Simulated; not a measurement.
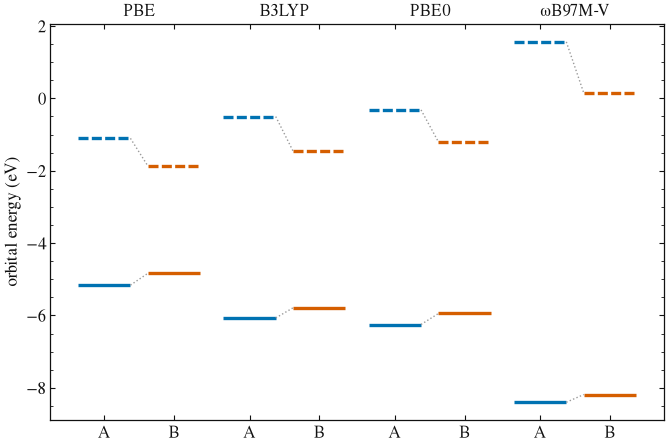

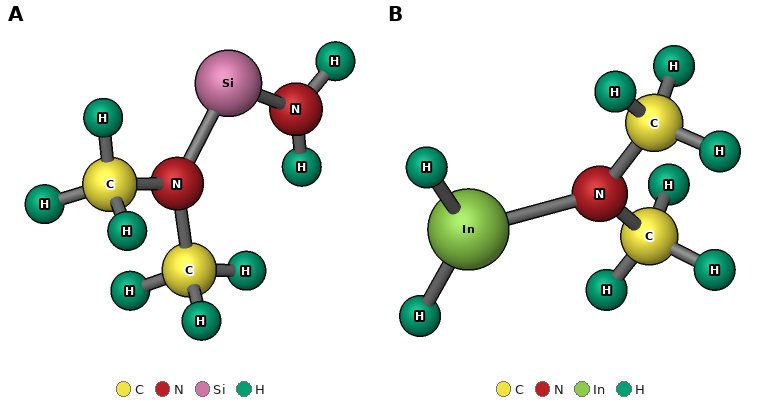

One change: A, C₂H₈N₂Si (SMILES CN(C)[Si]N), becomes B, C₂H₈InN (SMILES C[N](C)[InH2]). SiNH₂ (bound through Si) on N is replaced by InH₂. HOMO (solid) and LUMO (dashed) computed in def2-TZVPP at PBE0-D4/def2-TZVP geometries, both minima by their frequencies, gas phase. Empty levels above zero depend strongly on the basis.

### What does the change do to HOMO and LUMO?

PBE: the HOMO rises by 0.33 eV, the LUMO falls by 0.76 eV, and the separation goes from 4.06 to 2.96 eV. B3LYP: the HOMO rises by 0.28 eV, the LUMO falls by 0.96 eV, and the separation goes from 5.57 to 4.32 eV. PBE0: the HOMO rises by 0.31 eV, the LUMO falls by 0.89 eV, and the separation goes from 5.93 to 4.74 eV. ωB97M-V: the HOMO rises by 0.21 eV, the LUMO falls by 1.41 eV, and the separation goes from 9.96 to 8.33 eV.

### Do the functionals agree on the effect?

They agree on the direction for both levels; the HOMO shift lies between 0.21 and 0.33 eV and the LUMO shift between −1.41 and −0.76 eV, while the separations themselves differ by up to 5.9 eV between functionals.

Caveats: core potentials past krypton; spin-orbit coupling is left out, and with In it can shift these values; one conformer of each flexible molecule.
